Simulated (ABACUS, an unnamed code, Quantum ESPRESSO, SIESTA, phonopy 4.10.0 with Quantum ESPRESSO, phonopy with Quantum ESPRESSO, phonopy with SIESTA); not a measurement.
## BaV3 (Pm-3m): modes at Γ in several programs

Aim: the zone-centre modes of BaV3 (Pm-3m) from the forces on displaced atoms, in more than one program.

Calculated with Quantum ESPRESSO 7.5; DFT LDA, scalar-relativistic, plane waves, PseudoDojo norm-conserving pseudopotentials (first level).

The structure was built from a prototype and need not be the compound's stable phase.

## (1) The structure

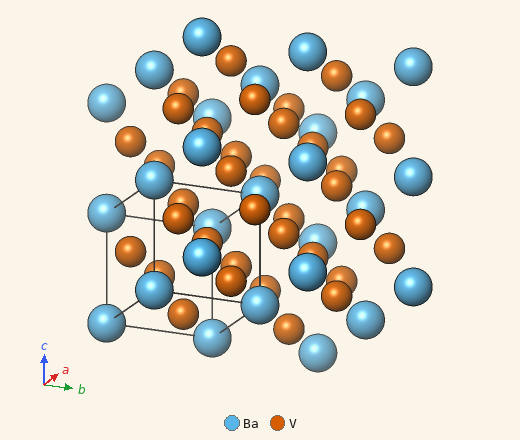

The starting structure, seen from a free direction (barium blue, vanadium orange). 2×2×2 cells are drawn. Some periodic images of atoms are drawn too.

## (2) A first look

A cheap run with smearing and empty bands tells whether the crystal has a gap, which sets the smearing width and the k meshes later on.

This step: DFT LDA, scalar-relativistic, plane waves, PAW; PAW set soft_1 (unnamed code).

Contents of input.yaml:

```yaml
crystal:
  lattice:
    - [4.64059842, 0.0, 0.0]
    - [0.0, 4.64059842, 0.0]
    - [0.0, 0.0, 4.64059842]
  atoms:
    - { symbol: Ba, position: [0.0, 0.0, 0.0] }
    - { symbol: V, position: [0.0, 0.5, 0.5] }
    - { symbol: V, position: [0.5, 0.0, 0.5] }
    - { symbol: V, position: [0.5, 0.5, 0.0] }
kpoints:
  mp_grid: { grid: [4, 4, 4] }
hamiltonian:
  xc: lda
  pseudopotentials: { kind: paw, paw: { folder: soft_1 }, xc_functional: pbe }
scf:
  occupations: { method: gaussian, width: 0.1 }
output:
  forces: true
  stress: true
  eigenvalues: true
```

Launch:

```bash
$ dft run input.yaml --threads 4 --pin off --max-ram 9216MiB --backend cpu --events-out ev --progress --plain --runs-dir out
```

Numbers of over 12 decimals in the logs are rounded to 6 here.

Log:

```text
Engine: dft, x86_64-unknown-linux-gnu
Pseudopotentials: kind: paw
Pseudopotential: Ba, paw, valence charge 10, recommended cutoff 420 eV (normal), soft_1/Ba.paw
Pseudopotential: V, paw, valence charge 13, recommended cutoff 420 eV (normal), soft_1/V.paw
Functional definition: SPW92
  exchange = slater_x
  correlation = pw_c
Crystal: 4 atoms, lattice volume = 99.936 Å³
Basis set: ecut = 420 eV, 1935 PW (Γ)
Bands: 30, of which v1, the nominal top of the filled ones, is band 25 counted from 1 (24 counted from 0)
Symmetry: 48 space group operations
Space group: Pm-3m (ITA 221), of the structure as read, at distance tolerance 4.6e-5 Å
k-points: 10 of 64
Non-local potential: Ba, projectors of the file, l = 0: 3, l = 1: 2, l = 2: 2, l = 3: 2
Non-local potential: V, projectors of the file, l = 0: 3, l = 1: 2, l = 2: 3, l = 3: 1
[...]
Σ components = -14353.094341   (vs F -14353.094341, Δ=0.00e0)
--- Forces (eV/Å), atoms counted from 1 ---
  atom   1  Ba    -0.00000000     0.00000000     0.00000000
  atom   2  V      0.00000000     0.00000000     0.00000000
  atom   3  V      0.00000000    -0.00000000    -0.00000000
  atom   4  V      0.00000000    -0.00000000    -0.00000000
  max |Σ_I F_I| component: 1.00e-28 eV/Å
--- Stress (GPa, compression-positive) ---
      -16.612573      -0.000000      -0.000000
        0.000000     -16.612573       0.000000
        0.000000       0.000000     -16.612573
  P = ⅓ Tr σ = -16.6126 GPa (-166.126 kbar)
--- Band table (eV; the first three rows and the last of 10) ---
  k-point 0: bands = [... 21 lower, 8.4723, 8.4723, 9.9418, 9.9418, 9.9418, 10.6699, 10.6699, 11.0324, ... 1 higher]
  k-point 1: bands = [... 21 lower, 8.7186, 8.7186, 9.7163, 10.0900, 10.0900, 10.4548, 10.4548, 10.4697, ... 1 higher]
  k-point 2: bands = [... 21 lower, 9.2896, 9.2896, 9.3196, 9.5582, 9.5582, 10.0583, 10.1669, 10.1940, ... 1 higher]
  k-point 9: bands = [... 21 lower, 9.6401, 9.6401, 9.6843, 9.9312, 9.9312, 9.9312, 10.1186, 10.1186, ... 1 higher]
[key lines of the parts left out:]
SCF converged after 9 iterations
Free energy (F): -14353.094341 eV
Fermi energy:    9.779728 eV
```

It took 0.65 s on 4 threads of Intel Xeon Platinum 8488C (Sapphire Rapids), shared host; peak memory 0.44 GiB.

Worked out from the results:

| Property | Result |
| --- | --- |
| pressure | -16.61 GPa |
| volume per atom | 24.98 Å³ |
| gap on the k-mesh | 0 eV |

No gap opens on this mesh, so smearing is kept; the start stands at -17 GPa.

## (3) Relaxing the cell, ABACUS LDA

A level has its own equilibrium cell, which is sought here; levels that aren't relaxed below take the first one's cell. Plane waves with PseudoDojo NC potentials: the basis doesn't move with the atoms and converges with the cutoff.

This step: DFT LDA, scalar-relativistic, plane waves, PseudoDojo norm-conserving pseudopotentials (ABACUS 3.10.1).

Contents of relax.py:

```python
import os
import numpy as np
from ase.io import read, write
import re
import subprocess
from ase.calculators.calculator import Calculator, all_changes
from ase.data import atomic_masses, atomic_numbers
from ase.units import Bohr, GPa
from ase.constraints import FixSymmetry
from ase.optimize import BFGS
from ase.filters import FrechetCellFilter

INPUT = """INPUT_PARAMETERS
calculation scf
basis_type pw
dft_functional lda
ecutwfc 88.0
pseudo_dir ../pseudo
smearing_method fd
smearing_sigma 0.00735
scf_thr 1e-10
scf_nmax 200
mixing_type broyden
mixing_beta 0.5
symmetry 1
cal_force 1
cal_stress 1
"""
KPT = "K_POINTS\n0\nGamma\n10 10 10 0 0 0\n"


class Abacus(Calculator):
    implemented_properties = ['energy', 'free_energy', 'forces', 'stress']

    def calculate(self, atoms=None, properties=None, system_changes=all_changes):
        super().calculate(atoms, properties, system_changes)
        a, d = self.atoms, self.directory
        elements = list(dict.fromkeys(a.symbols))
        stru = 'ATOMIC_SPECIES\n' + ''.join(f'{e} {atomic_masses[atomic_numbers[e]]:.4f} {e}.upf\n' for e in elements)
        stru += f'\nLATTICE_CONSTANT\n{1 / Bohr:.10f}\n\nLATTICE_VECTORS\n' + ''.join('%.10f %.10f %.10f\n' % tuple(v) for v in a.cell)
        stru += '\nATOMIC_POSITIONS\nDirect\n'
        for e in elements:
            x = a.get_scaled_positions(wrap=False)[a.symbols == e]
            stru += f'\n{e}\n0.0\n{len(x)}\n' + ''.join('%.10f %.10f %.10f 1 1 1\n' % tuple(v) for v in x)
        os.makedirs(d, exist_ok=True)
        for name, text in (('INPUT', INPUT), ('KPT', KPT), ('STRU', stru)):
            open(f'{d}/{name}', 'w').write(text)
        subprocess.run('abacus > abacus.out', shell=True, cwd=d, check=True)
        log = open(f'{d}/OUT.ABACUS/running_scf.log').read()
        if 'convergence has not been achieved' in log:
            raise RuntimeError('SCF not converged')
        rows = lambda head, n, k: np.array([l.split()[-3:] for l in log.split(head)[-1].split('\n') if len(l.split()) == k and re.search(r'\d\.\d', l)][:n], float)
        self.results['energy'] = self.results['free_energy'] = float(re.findall(r'!FINAL_ETOT_IS\s+(\S+)', log)[-1])
        self.results['forces'] = rows('TOTAL-FORCE (eV/Angstrom)', len(a), 4)
        if 'TOTAL-STRESS' in log:
            self.results['stress'] = -rows('TOTAL-STRESS (KBAR)', 3, 3).flat[[0, 4, 8, 5, 2, 1]] * 0.1 * GPa


def calculator(label):
    return Abacus(directory=label)

atoms = read('POSCAR')
atoms.set_constraint(FixSymmetry(atoms, symprec=1e-3))
atoms.calc = calculator('relax')
opt = BFGS(FrechetCellFilter(atoms), trajectory='relax.traj')
if not opt.run(fmax=0.002, steps=80):
    raise RuntimeError('relaxation not converged')
print('cell', atoms.cell.cellpar().round(4), 'volume per atom', round(atoms.get_volume() / len(atoms), 4))
```

Contents of POSCAR:

```
Ba V 
 1.0000000000000000
     4.6405984199999999    0.0000000000000000    0.0000000000000000
     0.0000000000000000    4.6405984199999999    0.0000000000000000
     0.0000000000000000    0.0000000000000000    4.6405984199999999
 Ba  V  
   1   3
Direct
  0.0000000000000000  0.0000000000000000  0.0000000000000000
  0.0000000000000000  0.5000000000000000  0.5000000000000000
  0.5000000000000000  0.0000000000000000  0.5000000000000000
  0.5000000000000000  0.5000000000000000  0.0000000000000000
```

Launch:

```bash
$ OMP_NUM_THREADS=4 python relax.py
```

Log:

```text
Info: Local MPI proc number: 1,OpenMP thread number: 4,Total thread number: 4,Local thread limit: 96
```

Hardware: 4 threads.

The run was cut off at its time limit.

The time allotted to this level ran out, so this level gives no phonons.

## (4) Forces on displaced atoms, Quantum ESPRESSO LDA

At the zone centre all cells move alike, so single atoms of the unit cell are moved, by 0.03 Å along the few directions that symmetry leaves unlike. Plane waves with PseudoDojo NC potentials: the basis doesn't move with the atoms and converges with the cutoff. No relaxation ended before, so this is the starting cell.

This step: DFT LDA, scalar-relativistic, plane waves, PseudoDojo norm-conserving pseudopotentials (Quantum ESPRESSO 7.5).

Contents of forces.py:

```python
import os
import numpy as np
from ase.io import read, write
from ase.calculators.espresso import Espresso, EspressoProfile
from glob import glob

def calculator(label):
    return Espresso(profile=EspressoProfile(command='mpirun -n 4 pw.x -nk 4', pseudo_dir=os.path.abspath('pseudo')), directory=label,
                    pseudopotentials={'Ba': 'Ba.upf', 'V': 'V.upf'}, kpts=(10, 10, 10),
                    input_data=dict(ecutwfc=76.0, ecutrho=304.0, occupations='smearing', smearing='fd', degauss=0.00735, conv_thr=1e-10,
                                    mixing_beta=0.7, electron_maxstep=200, tprnfor=True, tstress=False))

forces = []
for name in sorted(glob('POSCAR-*')):
    atoms = read(name, format='vasp')
    atoms.calc = calculator(name.replace('POSCAR', 'disp'))
    forces.append(atoms.get_forces())
    print(name, 'energy', round(atoms.get_potential_energy(), 6), 'eV  largest force', round(float(abs(forces[-1]).max()), 5), 'eV/A', flush=True)
np.save('forces.npy', np.array(forces))
```

POSCAR is that of step 3.

Contents of displace.py:

```python
import phonopy
from phonopy.interface.calculator import read_crystal_structure, write_supercells_with_displacements

cell, info = read_crystal_structure('POSCAR', interface_mode='vasp')
ph = phonopy.Phonopy(cell, supercell_matrix=[1, 1, 1], primitive_matrix='P')
ph.generate_displacements(distance=0.03)
write_supercells_with_displacements('vasp', ph.supercell, ph.supercells_with_displacements)
ph.save('phonopy_disp.yaml')
print(len(ph.supercells_with_displacements), 'displaced supercells of', len(ph.supercell), 'atoms')
```

Launch:

```bash
$ python displace.py
$ python forces.py
```

Log:

```text
POSCAR-001 energy -6780.103793 eV  largest force 0.09094 eV/A
POSCAR-002 energy -6780.106298 eV  largest force 0.10293 eV/A
```

The largest force components lie between 0.091 and 0.10 eV/Å.

## (5) From forces to phonons, Quantum ESPRESSO LDA

Forces over shifts give the constants, symmetry fills in the rest, and the drift of the forces is removed so that the acoustic modes vanish at Γ.

Contents of phonons.py:

```python
import numpy as np
import phonopy

ph = phonopy.load('phonopy_disp.yaml', produce_fc=False, is_nac=False)
f = np.load('forces.npy')
ph.forces = f - f.mean(axis=1, keepdims=True)
ph.produce_force_constants()
ph.symmetrize_force_constants()
ph.run_qpoints([[0, 0, 0]])
print('THz', np.round(ph.qpoints.frequencies[0], 3))
ph.set_irreps([0, 0, 0], degeneracy_tolerance=0.05)
ph.show_irreps()
```

Launch:

```bash
$ python phonons.py
```

Log:

```text
THz [-5.571 -5.571 -5.571 -0.838 -0.838 -0.838 -0.    -0.     0.     3.442
  3.442  3.442]

-------------------------------
  Irreducible representations
-------------------------------
q-point: [0. 0. 0.]
Point group: m-3m
Point group at q-point: m-3m

Original rotation matrices:

     1         2         3         4         5         6
 --------  --------  --------  --------  --------  --------
  1  0  0  -1  0  0   0 -1  0   0  1  0  -1  0  0   1  0  0
  0  1  0   0 -1  0   1  0  0  -1  0  0   0 -1  0   0  1  0
  0  0  1   0  0 -1   0  0  1   0  0 -1   0  0  1   0  0 -1

     7         8         9        10        11        12
 --------  --------  --------  --------  --------  --------
  0  1  0   0 -1  0   1  0  0  -1  0  0   0 -1  0   0  1  0
 -1  0  0   1  0  0   0 -1  0   0  1  0  -1  0  0   1  0  0
  0  0  1   0  0 -1   0  0 -1   0  0  1   0  0 -1   0  0  1

    13        14        15        16        17        18
 --------  --------  --------  --------  --------  --------
 -1  0  0   1  0  0   0  1  0   0 -1  0   0  0  1   0  0 -1
  0  1  0   0 -1  0   1  0  0  -1  0  0   1  0  0  -1  0  0
  0  0 -1   0  0  1   0  0 -1   0  0  1   0  1  0   0 -1  0

    19        20        21        22        23        24
 --------  --------  --------  --------  --------  --------
  0  0  1   0  0 -1   0  0  1   0  0 -1   0  0  1   0  0 -1
  0 -1  0   0  1  0  -1  0  0   1  0  0   0  1  0   0 -1  0
  1  0  0  -1  0  0   0 -1  0   0  1  0  -1  0  0   1  0  0

    25        26        27        28        29        30
 --------  --------  --------  --------  --------  --------
  0  0 -1   0  0  1   0  0 -1   0  0  1   0  0 -1   0  0  1
  1  0  0  -1  0  0   0 -1  0   0  1  0  -1  0  0   1  0  0
  0 -1  0   0  1  0  -1  0  0   1  0  0   0  1  0   0 -1  0

    31        32        33        34        35        36
 --------  --------  --------  --------  --------  --------
  0  0 -1   0  0  1   0  1  0   0 -1  0   1  0  0  -1  0  0
[...]
37        38        39        40        41        42
 --------  --------  --------  --------  --------  --------
[...]
43        44        45        46        47        48
 --------  --------  --------  --------  --------  --------
[...]
Transformation matrix:

 1.000  0.000  0.000
 0.000  1.000  0.000
 0.000  0.000  1.000

Rotation matrices after transformation matrix:

     E         i        C4        S4       C4^2       sgh
 --------  --------  --------  --------  --------  --------
[...]
C4        S4       C4^2       sgh       C2        sgd
 --------  --------  --------  --------  --------  --------
[...]
C4^2       sgh       C2        sgd       C3        S6
 --------  --------  --------  --------  --------  --------
[...]
C2        sgd       C3        S6        C4        S4
 --------  --------  --------  --------  --------  --------
[...]
C3        S6        C2        sgd       C3        S6
 --------  --------  --------  --------  --------  --------
[...]
C4        S4        C3        S6        C4        S4
 --------  --------  --------  --------  --------  --------
[...]
0  1  0   0 -1  0   0  0  1   0  0 -1   0  0  1   0  0 -1
  1  0  0  -1  0  0   1  0  0  -1  0  0   0 -1  0   0  1  0

    C3        S6        C2        sgd       C3        S6
 --------  --------  --------  --------  --------  --------
  0 -1  0   0  1  0  -1  0  0   1  0  0   0 -1  0   0  1  0
  0  0  1   0  0 -1   0  0  1   0  0 -1   0  0 -1   0  0  1
 -1  0  0   1  0  0   0  1  0   0 -1  0   1  0  0  -1  0  0

    C2        sgd       C3        S6        C4        S4
 --------  --------  --------  --------  --------  --------
 -1  0  0   1  0  0   0  1  0   0 -1  0   1  0  0  -1  0  0
  0  0 -1   0  0  1   0  0 -1   0  0  1   0  0 -1   0  0  1
  0 -1  0   0  1  0  -1  0  0   1  0  0   0  1  0   0 -1  0

Character table:

  1 (  -5.571): T1u
    ( 3,   0.0) ( 3, 180.0) ( 1,   0.0) ( 1, 180.0) ( 1, 180.0) ( 1,   0.0)
    ( 1,   0.0) ( 1, 180.0) ( 1, 180.0) ( 1,   0.0) ( 1, 180.0) ( 1,   0.0)
    ( 1, 180.0) ( 1,   0.0) ( 1, 180.0) ( 1,   0.0) ( 0,   0.0) ( 0,   0.0)
    ( 1, 180.0) ( 1,   0.0) ( 0,   0.0) ( 0,   0.0) ( 1,   0.0) ( 1, 180.0)
    ( 0,   0.0) ( 0,   0.0) ( 1, 180.0) ( 1,   0.0) ( 0,   0.0) ( 0,   0.0)
    ( 1,   0.0) ( 1, 180.0) ( 0,   0.0) ( 0,   0.0) ( 1,   0.0) ( 1, 180.0)
    ( 0,   0.0) ( 0,   0.0) ( 1, 180.0) ( 1,   0.0) ( 0,   0.0) ( 0,   0.0)
    ( 1, 180.0) ( 1,   0.0) ( 0,   0.0) ( 0,   0.0) ( 1,   0.0) ( 1, 180.0)

  4 (  -0.838): T2u
    ( 3,   0.0) ( 3, 180.0) ( 1, 180.0) ( 1,   0.0) ( 1, 180.0) ( 1,   0.0)
    ( 1, 180.0) ( 1,   0.0) ( 1, 180.0) ( 1,   0.0) ( 1,   0.0) ( 1, 180.0)
    ( 1, 180.0) ( 1,   0.0) ( 1,   0.0) ( 1, 180.0) ( 0,   0.0) ( 0,   0.0)
    ( 1,   0.0) ( 1, 180.0) ( 0,   0.0) ( 0,   0.0) ( 1, 180.0) ( 1,   0.0)
    ( 0,   0.0) ( 0,   0.0) ( 1,   0.0) ( 1, 180.0) ( 0,   0.0) ( 0,   0.0)
    ( 1, 180.0) ( 1,   0.0) ( 0,   0.0) ( 0,   0.0) ( 1, 180.0) ( 1,   0.0)
    ( 0,   0.0) ( 0,   0.0) ( 1,   0.0) ( 1, 180.0) ( 0,   0.0) ( 0,   0.0)
    ( 1,   0.0) ( 1, 180.0) ( 0,   0.0) ( 0,   0.0) ( 1, 180.0) ( 1,   0.0)

  7 (   0.000): T1u
[...]
10 (   3.442): T1u
    ( 3,   0.0) ( 3, 180.0) ( 1,   0.0) ( 1, 180.0) ( 1, 180.0) ( 1,   0.0)
    ( 1,   0.0) ( 1, 180.0) ( 1, 180.0) ( 1,   0.0) ( 1, 180.0) ( 1,   0.0)
    ( 1, 180.0) ( 1,   0.0) ( 1, 180.0) ( 1,   0.0) ( 0,   0.0) ( 0,   0.0)
    ( 1, 180.0) ( 1,   0.0) ( 0,   0.0) ( 0,   0.0) ( 1,   0.0) ( 1, 180.0)
    ( 0,   0.0) ( 0,   0.0) ( 1, 180.0) ( 1,   0.0) ( 0,   0.0) ( 0,   0.0)
    ( 1,   0.0) ( 1, 180.0) ( 0,   0.0) ( 0,   0.0) ( 1,   0.0) ( 1, 180.0)
    ( 0,   0.0) ( 0,   0.0) ( 1, 180.0) ( 1,   0.0) ( 0,   0.0) ( 0,   0.0)
    ( 1, 180.0) ( 1,   0.0) ( 0,   0.0) ( 0,   0.0) ( 1,   0.0) ( 1, 180.0)
```

Numbers from this step:

- highest optical zone-centre mode (no LO-TO term): 114.8 cm⁻¹
- lowest optical zone-centre mode: -185.8 cm⁻¹

No LO-TO term; unit eigenvectors of the mass-weighted matrix. Modes at Γ, with each element's share of the kinetic energy (negative means imaginary):

```
mode  frequency (cm⁻¹)  symmetry  Ba %  V %
   1            -185.8       T1u     2   98
   2            -185.8       T1u     2   98
   3            -185.8       T1u     2   98
   4             -27.9       T2u     0  100
   5             -27.9       T2u     0  100
   6             -27.9       T2u     0  100
   7               0.0       T1u    47   53
   8               0.0       T1u    47   53
   9               0.0       T1u    47   53
  10             114.8       T1u    51   49
  11             114.8       T1u    51   49
  12             114.8       T1u    51   49
```

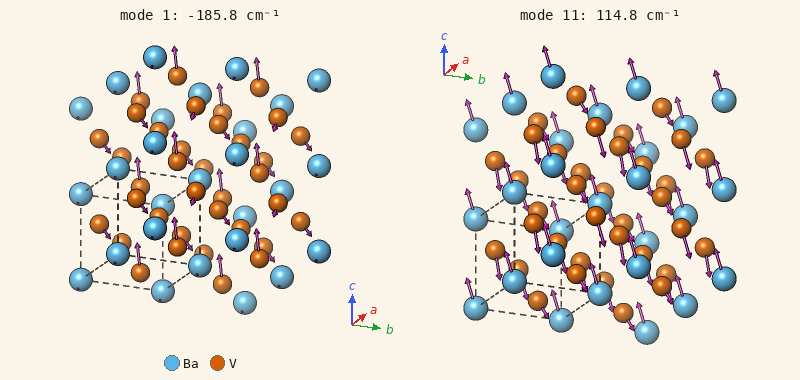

Displacement patterns of modes 1 and 11 at Γ; arrows are exaggerated. 2×2×2 cells are drawn. Some periodic images of atoms are drawn too.

The lowest optical mode at Γ is imaginary, 186i cm⁻¹.

## (6) Forces on displaced atoms, SIESTA LDA SZP

Strictly confined atomic orbitals (SZP) keep the basis small; forces then carry an error of the basis and a ripple from the real-space grid. No relaxation ended before, so this is the starting cell.

This step: DFT LDA, numerical atomic orbitals (SZP), PseudoDojo norm-conserving pseudopotentials converted to PSML (SIESTA 5.4.2).

Contents of forces.py:

```python
import os
import numpy as np
from ase.io import read, write
from ase.units import Rydberg
from ase.calculators.siesta import Siesta
from ase.calculators.siesta.parameters import Species
from glob import glob

def calculator(label):
    return Siesta(label='siesta', directory=label, command='mpirun -n 4 siesta < PREFIX.fdf > PREFIX.out', xc='PW92', basis_set='SZP',
                  energy_shift=0.01 * Rydberg, mesh_cutoff=800 * Rydberg, spin='non-polarized', pseudo_path=os.path.abspath('pseudo'), symlink_pseudos=True,
                  species=[Species(symbol=e, basis_set='SZP', pseudopotential=e + '.psml') for e in ['Ba', 'V']],
                  fdf_arguments={'kgrid.MonkhorstPack': ['10 0 0 0.0', '0 10 0 0.0', '0 0 10 0.0'], 'SCF.DM.Tolerance': 1e-6, 'MaxSCFIterations': 200, 'SCF.MustConverge': True,
                                 'ElectronicTemperature': '0.1 eV', 'SCF.Mixer.Weight': 0.2, 'SCF.Mixer.History': 8, 'Diag.ParallelOverK': True,
                                 'Grid.CellSampling': ['0.5 0.5 0.0', '0.5 0.0 0.5', '0.0 0.5 0.5']})

forces = []
for name in sorted(glob('POSCAR-*')):
    atoms = read(name, format='vasp')
    atoms.calc = calculator(name.replace('POSCAR', 'disp'))
    forces.append(atoms.get_forces())
    print(name, 'energy', round(atoms.get_potential_energy(), 6), 'eV  largest force', round(float(abs(forces[-1]).max()), 5), 'eV/A', flush=True)
np.save('forces.npy', np.array(forces))
```

POSCAR is that of step 4.

displace.py is that of step 4.

Launch:

```bash
$ python displace.py
$ python forces.py
```

Log:

```text
POSCAR-001 energy -6771.70915 eV  largest force 0.23831 eV/A
POSCAR-002 energy -6771.713214 eV  largest force 0.09965 eV/A
```

Worked out from the results:

| Item | Value |
| --- | --- |
| net force left over, by displaced cell | 2.00e-5, 7.00e-4 eV/Å |

The largest force components lie between 0.100 and 0.24 eV/Å.

(Continued in part 2 of 2.)

[Host names and launcher messages were left out of these logs when they were recorded.]

[Logs are printed without paths, hosts, clocks, repeated set-up lines and the standing remarks that a program may print on its own settings, such as how far it seeks lower states.]

[Hosts, paths, dates, database ids (printed as entryN), source tags and the programs' standing remarks are cut or masked in the printed files.]
